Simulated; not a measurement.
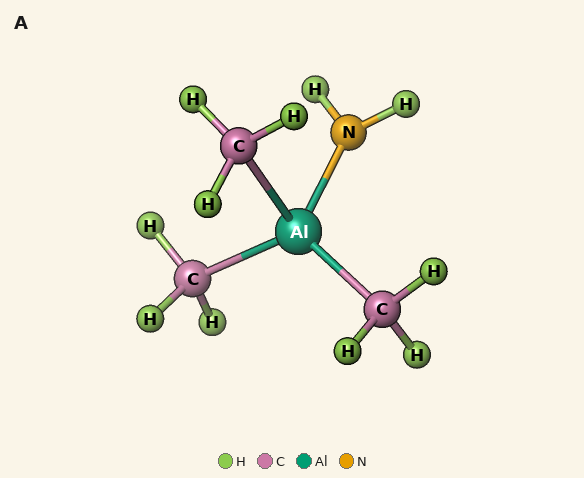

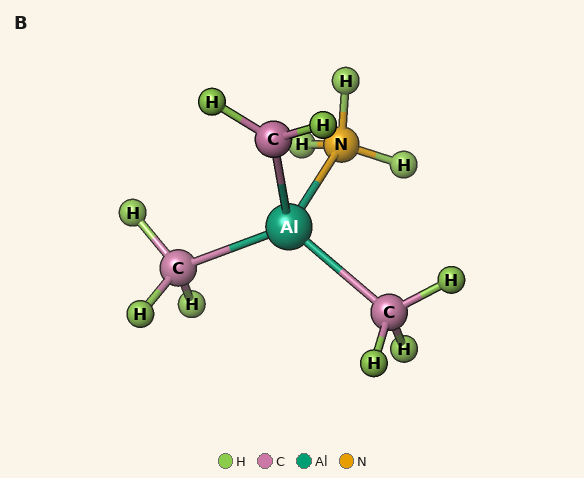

2 stationary structures of one formula. State: neutral, doublet. Geometries: PBE0-D4/def2-TZVP. Electronic energies: CCSD(T)/CBS (MP2 limit from def2-TZVPP and def2-QZVPP plus CCSD(T) − MP2), without zero-point energy. Each is one conformer, not always the lowest.

Question: Which is lowest in energy, and by how much?

Answer: B is lowest (a saddle point of order 1); A lies 4.0 kcal/mol above it (a minimum).

Give E(B) − E(A) in kcal/mol at these levels too: PBE-D4/def2-SVP; SPW92 (LDA)/def2-TZVPP; PBE-D4/STO-3G; B2PLYP (frozen core)/def2-TZVPP; direct RPA on PBE orbitals (frozen core)/def2-TZVPP; CCSD(T)/CBS (MP2 limit from def2-TZVPP and def2-QZVPP plus CCSD(T) − MP2); B97M-V/def2-TZVPP; ωB97M-V/def2-TZVPP.

| level | E(B) − E(A) (kcal/mol) |
| --- | --- |
| PBE-D4/def2-SVP | +3.3 |
| SPW92 (LDA)/def2-TZVPP | +6.5 |
| PBE-D4/STO-3G | +9.5 |
| B2PLYP (frozen core)/def2-TZVPP | −1.4 |
| direct RPA on PBE orbitals (frozen core)/def2-TZVPP | −0.7 |
| CCSD(T)/CBS (MP2 limit from def2-TZVPP and def2-QZVPP plus CCSD(T) − MP2) | −4.0 |
| B97M-V/def2-TZVPP | +0.4 |
| ωB97M-V/def2-TZVPP | −3.0 |

Timing: 14 of the runs behind this (inputs of 16 atoms) took 0.66 to 8.1 s of wall time each (median 3.9 s), on 4 threads of AMD EPYC 7R13, plus one NVIDIA H100 GPU for 10 of the runs. The hosts and some GPUs were shared, so the times are rough. The program was a development build.
